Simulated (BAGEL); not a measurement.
**C4H6 (cyclobutene) at 4 levels**

Aim: a comparison of 4 runs (B3LYP/6-31G*, B3LYP/def2-SVP, PBE0/def2-SVP, RI-MP2/def2-SVP) of C4H6 (cyclobutene). 

The results are computed with BAGEL 1.2.2.

2 further runs of the same task are left out: 2 set aside as unsound or not needed. Runs told in other sessions of the task aren't counted.

## (1) The system as given

C4H6 has 10 atoms, charge 0, and is taken as a singlet. As SMILES, `C1=CCC1`. Geometry: relaxed at PBE0-D4/def2-TZVP.

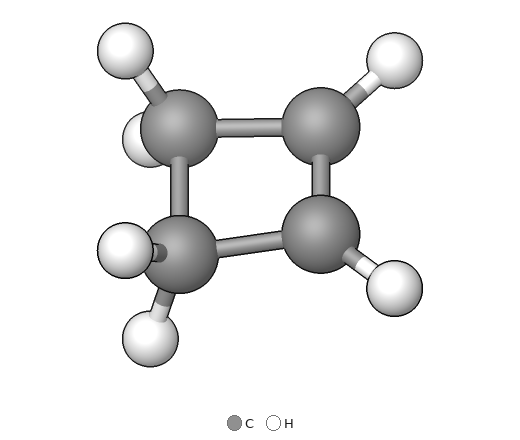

The structure, seen from a chosen angle (carbon grey, hydrogen white).

## (2) A single-point energy at B3LYP/6-31G(d) (density fitting with qzvpp-jkfit, spherical functions) (run 1)

calc.json

```json
{ "bagel": [

{
  "title": "molecule",
  "basis": "6-31gs.json",
  "df_basis": "qzvpp-jkfit",
  "angstrom": true,
  "geometry": [
    { "atom": "C", "xyz": [      -0.330000,       1.010500,      -0.386400 ] },
    { "atom": "C", "xyz": [      -1.095000,       0.121800,       0.249600 ] },
    { "atom": "C", "xyz": [       0.015700,      -0.884200,       0.415100 ] },
    { "atom": "C", "xyz": [       0.909300,       0.154000,      -0.327900 ] },
    { "atom": "H", "xyz": [      -0.516400,       1.994800,      -0.800900 ] },
    { "atom": "H", "xyz": [      -2.137500,       0.111500,       0.547000 ] },
    { "atom": "H", "xyz": [      -0.118800,      -1.833400,      -0.110700 ] },
    { "atom": "H", "xyz": [       0.317500,      -1.095900,       1.444600 ] },
    { "atom": "H", "xyz": [       1.737300,       0.553600,       0.264000 ] },
    { "atom": "H", "xyz": [       1.301000,      -0.184000,      -1.291300 ] }
  ]
},

{
  "title": "ks",
  "xc_func": "b3lyp"
},

{
  "title": "print",
  "file": "orbitals.molden",
  "orbitals": true
}

]}
```

The basis set 6-31G* is read from a file made from the Basis Set Exchange's data (not shown).

Launch:

```sh
$ BAGEL_NUM_THREADS=1 BAGEL calc.json > calc.out
```

Output:

```text
* using 1 threads per process

  ===============================================================
  ===============================================================

  *** Geometry ***

  { "atom" : "C", "xyz" : [     -0.623610,      1.909568,     -0.730190 ] },
  { "atom" : "C", "xyz" : [     -2.069250,      0.230169,      0.471676 ] },
  { "atom" : "C", "xyz" : [      0.029669,     -1.670896,      0.784425 ] },
  { "atom" : "C", "xyz" : [      1.718328,      0.291018,     -0.619641 ] },
  { "atom" : "H", "xyz" : [     -0.975855,      3.769626,     -1.513482 ] },
  { "atom" : "H", "xyz" : [     -4.039290,      0.210704,      1.033680 ] },
  { "atom" : "H", "xyz" : [     -0.224499,     -3.464624,     -0.209193 ] },
  { "atom" : "H", "xyz" : [      0.599988,     -2.070951,      2.729898 ] },
  { "atom" : "H", "xyz" : [      3.283021,      1.046152,      0.498888 ] },
  { "atom" : "H", "xyz" : [      2.458534,     -0.347710,     -2.440203 ] },

  Number of auxiliary basis functions:      408

  Since a DF basis is specified, we compute 2- and 3-index integrals:
    o Being stored without compression. Storage requirement is 0.015 GB

  Number of basis functions:       68
  Number of electrons      :       30

    * METHOD: MOLECULE                             0.16

  *** Kohn-Sham DFT ***

    * Removing 19714 points whose weight is below 1.00e-10
    * Grid points: 129346

  === Nuclear Repulsion ===
   113.6949357579

       - DIIS with orbital gradients will be used.

  === KS iteration (b3lyp / 6-31gs.json) ===
      0       -127.44093761          0.19824716           0.30
      1       -133.81658972          0.11780115           0.29
      2       -131.67807265          0.20819555           0.30
      3       -148.06962342          0.14713673           0.29
      4       -151.62008303          0.10767882           0.30
      5       -153.93042619          0.08211408           0.30
[... 13 lines of this table left out ...]
     19       -155.97005691          0.00000006           0.29
     20       -155.97005691          0.00000001           0.29
    * SCF iteration converged.

    * Permanent dipole moment:
           (   -0.033771,     0.026783,    -0.003217) a.u.

    * METHOD: KS                                   6.88

    * METHOD: PRINT                                0.01

  ===============================================================
```

Wall time 7.2 s (1 thread of Arm Neoverse V1, shared host); peak memory 0.4 GiB.

## (3) A single-point energy at B3LYP/def2-SVP (density fitting with qzvpp-jkfit) (run 2)

input.json

```json
{ "bagel": [

{
  "title": "molecule",
  "basis": "svp",
  "df_basis": "qzvpp-jkfit",
  "angstrom": "true",
  "geometry": [
    { "atom": "C", "xyz": [      -0.330000,       1.010500,      -0.386400 ] },
    { "atom": "C", "xyz": [      -1.095000,       0.121800,       0.249600 ] },
    { "atom": "C", "xyz": [       0.015700,      -0.884200,       0.415100 ] },
    { "atom": "C", "xyz": [       0.909300,       0.154000,      -0.327900 ] },
    { "atom": "H", "xyz": [      -0.516400,       1.994800,      -0.800900 ] },
    { "atom": "H", "xyz": [      -2.137500,       0.111500,       0.547000 ] },
    { "atom": "H", "xyz": [      -0.118800,      -1.833400,      -0.110700 ] },
    { "atom": "H", "xyz": [       0.317500,      -1.095900,       1.444600 ] },
    { "atom": "H", "xyz": [       1.737300,       0.553600,       0.264000 ] },
    { "atom": "H", "xyz": [       1.301000,      -0.184000,      -1.291300 ] }
  ]
},

{ "title": "ks", "xc_func": "b3lyp", "charge": 0 },

{ "title": "print", "file": "orbitals.molden", "orbitals": "true" }

]}
```

Launch:

```sh
$ BAGEL_NUM_THREADS=1 BAGEL input.json > input.out
```

Output:

```text
* using 1 threads per process

  ===============================================================
  ===============================================================

  *** Geometry ***

  { "atom" : "C", "xyz" : [     -0.623610,      1.909568,     -0.730190 ] },
  { "atom" : "C", "xyz" : [     -2.069250,      0.230169,      0.471676 ] },
  { "atom" : "C", "xyz" : [      0.029669,     -1.670896,      0.784425 ] },
  { "atom" : "C", "xyz" : [      1.718328,      0.291018,     -0.619641 ] },
  { "atom" : "H", "xyz" : [     -0.975855,      3.769626,     -1.513482 ] },
  { "atom" : "H", "xyz" : [     -4.039290,      0.210704,      1.033680 ] },
  { "atom" : "H", "xyz" : [     -0.224499,     -3.464624,     -0.209193 ] },
  { "atom" : "H", "xyz" : [      0.599988,     -2.070951,      2.729898 ] },
  { "atom" : "H", "xyz" : [      3.283021,      1.046152,      0.498888 ] },
  { "atom" : "H", "xyz" : [      2.458534,     -0.347710,     -2.440203 ] },

  Number of auxiliary basis functions:      408

  Since a DF basis is specified, we compute 2- and 3-index integrals:
    o Being stored without compression. Storage requirement is 0.024 GB

  Number of basis functions:       86
  Number of electrons      :       30

    * METHOD: MOLECULE                             0.18

  *** Kohn-Sham DFT ***

    * Removing 19714 points whose weight is below 1.00e-10
    * Grid points: 129346

  === Nuclear Repulsion ===
   113.6949357579

       - DIIS with orbital gradients will be used.

  === KS iteration (b3lyp / svp) ===
      0       -127.23201366          0.16177959           0.40
      1       -131.40632321          0.12280420           0.39
      2       -132.72239947          0.16689831           0.40
      3       -152.51155430          0.07688155           0.40
      4       -152.49605090          0.07756273           0.40
      5       -154.94880987          0.04715208           0.39
      6       -155.24537962          0.03684900           0.38
      7       -155.84349606          0.00655561           0.38
      8       -155.85936831          0.00198158           0.38
      9       -155.86000852          0.00151562           0.38
     10       -155.86098880          0.00033533           0.38
     11       -155.86103472          0.00011986           0.38
     12       -155.86104123          0.00001450           0.38
     13       -155.86104130          0.00000653           0.38
     14       -155.86104132          0.00000245           0.38
     15       -155.86104132          0.00000035           0.38
     16       -155.86104132          0.00000047           0.38
     17       -155.86104132          0.00000005           0.38
     18       -155.86104132          0.00000002           0.38
     19       -155.86104132          0.00000001           0.38
    * SCF iteration converged.

    * Permanent dipole moment:
           (   -0.047151,     0.037400,    -0.004468) a.u.

    * METHOD: KS                                   8.53

    * METHOD: PRINT                                0.02

  ===============================================================
```

Wall time 9 s (1 thread of Arm Neoverse V1, shared host); peak memory 0.49 GiB.

Run 3 isn't shown in full; the table further down has it.

## (4) A single-point energy at RI-MP2/def2-SVP (density fitting with qzvpp-jkfit) (run 4)

input.json

```json
{ "bagel" : [

{
  "title" : "molecule",
  "basis" : "svp",
  "df_basis" : "qzvpp-jkfit",
  "angstrom" : true,
  "geometry" : [
    { "atom" : "C", "xyz" : [   -0.330000,    1.010500,   -0.386400 ] },
    { "atom" : "C", "xyz" : [   -1.095000,    0.121800,    0.249600 ] },
    { "atom" : "C", "xyz" : [    0.015700,   -0.884200,    0.415100 ] },
    { "atom" : "C", "xyz" : [    0.909300,    0.154000,   -0.327900 ] },
    { "atom" : "H", "xyz" : [   -0.516400,    1.994800,   -0.800900 ] },
    { "atom" : "H", "xyz" : [   -2.137500,    0.111500,    0.547000 ] },
    { "atom" : "H", "xyz" : [   -0.118800,   -1.833400,   -0.110700 ] },
    { "atom" : "H", "xyz" : [    0.317500,   -1.095900,    1.444600 ] },
    { "atom" : "H", "xyz" : [    1.737300,    0.553600,    0.264000 ] },
    { "atom" : "H", "xyz" : [    1.301000,   -0.184000,   -1.291300 ] }
  ]
},
{
  "title" : "hf"
},
{
  "title" : "mp2",
  "ncore" : 4
}

]}
```

Launch:

```sh
$ BAGEL_NUM_THREADS=1 BAGEL input.json > input.out
```

Output:

```text
* using 1 threads per process

  ===============================================================
  ===============================================================

  *** Geometry ***

  { "atom" : "C", "xyz" : [     -0.623610,      1.909568,     -0.730190 ] },
  { "atom" : "C", "xyz" : [     -2.069250,      0.230169,      0.471676 ] },
  { "atom" : "C", "xyz" : [      0.029669,     -1.670896,      0.784425 ] },
  { "atom" : "C", "xyz" : [      1.718328,      0.291018,     -0.619641 ] },
  { "atom" : "H", "xyz" : [     -0.975855,      3.769626,     -1.513482 ] },
  { "atom" : "H", "xyz" : [     -4.039290,      0.210704,      1.033680 ] },
  { "atom" : "H", "xyz" : [     -0.224499,     -3.464624,     -0.209193 ] },
  { "atom" : "H", "xyz" : [      0.599988,     -2.070951,      2.729898 ] },
  { "atom" : "H", "xyz" : [      3.283021,      1.046152,      0.498888 ] },
  { "atom" : "H", "xyz" : [      2.458534,     -0.347710,     -2.440203 ] },

  Number of auxiliary basis functions:      408

  Since a DF basis is specified, we compute 2- and 3-index integrals:
    o Being stored without compression. Storage requirement is 0.024 GB

  Number of basis functions:       86
  Number of electrons      :       30

    * METHOD: MOLECULE                             0.18

  *** RHF ***

  === Nuclear Repulsion ===
   113.6949357579

      * DIIS with orbital gradients will be used.

  === RHF iteration (svp) ===
      0       -154.65273540          0.01545853           0.04
      1       -154.76403525          0.00768162           0.04
      2       -154.78598812          0.00150515           0.04
      3       -154.78741984          0.00016621           0.04
      4       -154.78744101          0.00004780           0.04
      5       -154.78744284          0.00001449           0.04
      6       -154.78744300          0.00000258           0.04
      7       -154.78744301          0.00000075           0.04
      8       -154.78744301          0.00000009           0.04
      9       -154.78744301          0.00000003           0.04
     10       -154.78744301          0.00000001           0.04
    * SCF iteration converged.

    * Permanent dipole moment:
           (   -0.025151,     0.019942,    -0.002414) a.u.

    * METHOD: HF                                   0.59

  *** RHF ***

  === Nuclear Repulsion ===
   113.6949357579

      * DIIS with orbital gradients will be used.

  === RHF iteration (svp) ===
      0       -154.78744301          0.00000000           0.04
    * SCF iteration converged.

    * Permanent dipole moment:
           (   -0.025151,     0.019942,    -0.002414) a.u.

  === DF-MP2 calculation ===

    * freezing 4 orbitals
    * 3-index integral transformation done
    * assembly done

      MP2 correlation energy:   -0.5417160439      0.04

      MP2 total energy:       -155.3291590550

    * METHOD: MP2                                  0.14

  ===============================================================
```

Wall time 1 s (1 thread of Arm Neoverse V1, shared host).

## (5) The series

```
run                                                                 level  frozen core orbitals  energy (Eh)  dipole moment (D)  HOMO energy (eV)  LUMO energy (eV)  wall time
  1  B3LYP/6-31G* (density fitting with qzvpp-jkfit, spherical functions)                     –  -155.970057               0.11             -6.63              0.79      7.2 s
  2                     B3LYP/def2-SVP (density fitting with qzvpp-jkfit)                     –  -155.861041               0.15             -6.87              0.46        9 s
  3                      PBE0/def2-SVP (density fitting with qzvpp-jkfit)                     –  -155.670203               0.17             -7.14              0.66      8.1 s
  4                    RI-MP2/def2-SVP (density fitting with qzvpp-jkfit)                     4  -155.329159                  –                 –                 –        1 s
```

## (6) What came out

```
                                          quantity          value
                               run 4: total energy  -155.32916 Eh
run 4: correlation energy (4 core orbitals frozen)     -541.7 mEh
```

In words: Over runs 1, 2, 3 the dipole moment (its size) runs from 0.11 D (B3LYP/6-31G*) to 0.17 D (PBE0/def2-SVP). The two ends differ in method and basis. Over runs 1, 2, 3 the HOMO–LUMO gap runs from 7.33 eV (B3LYP/def2-SVP) to 7.80 eV (PBE0/def2-SVP). Totals of different functionals can't be ranked against each other. All runs together took 25 s, the longest 9 s.
